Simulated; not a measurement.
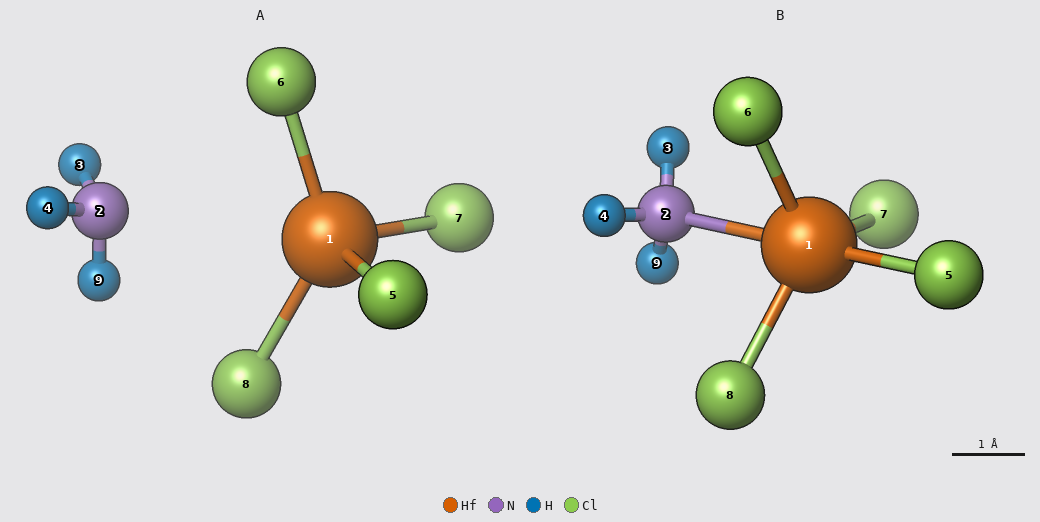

Two geometries of HfNH3Cl4, drawn at one scale. One is the start of a relaxation, the other its converged end. A ball-and-stick model, seen at a tilt.

All numbers below come from RKS B3LYP-D4/def2-SVP. Settings: no spin polarisation; force threshold 0.03 eV/Å; at most 50 steps.

Which of the two is the end point?

Answer. Structure B is the relaxed one. The run was meant to prepare an end point of a later path (reaction) calculation, from a guessed geometry; whether the relaxed structure still is that end point isn't judged here. The largest move after the best rigid fit is that of Cl7, 1.43 Å. Largest moves by element: Cl 1.43 Å, H 0.99 Å, N 0.66 Å, Hf 0.58 Å. Near-neighbour distances that change, for instance: Hf1–H3 4.056 → 2.973 Å, Hf1–H4 3.966 → 2.980 Å, Hf1–N2 3.394 → 2.435 Å, Hf1–H9 3.571 → 2.975 Å. New bonds form, among them: Hf1–N2 (3.39 → 2.43 Å). Among the angles between lasting bonds that change: Cl6–Hf1–Cl8 134.5° → 117.4°, Cl6–Hf1–Cl7 104.1° → 117.8°, Cl5–Hf1–Cl7 107.0° → 98.5°. The energy falls by 1.088 eV in 14 accepted moves (15 points after the start). Largest force component: 1.2 eV/Å at the start, 0.018 eV/Å at the end. The line search rejected the trial step at point 5 of the run, counted from 0. The forces were under the threshold at step 13 (counted from 0), but the run went on from there.

Limits of the set-up: the start holds two separate molecules, 2.6 Å apart at their closest, whose relative position is a soft coordinate.

The B3LYP-D4/def2-SVP relaxation behind this (9 atoms in its input) took 58 s (wall time) on 4 threads of Arm Neoverse V1, with a peak memory of 0.39 GiB. Launch command: `dft run input.yaml --threads 4 --pin off --max-ram 5120MiB --backend cpu --events-out ev --progress --plain --runs-dir out`. The host was shared with other jobs. The program was a development build.
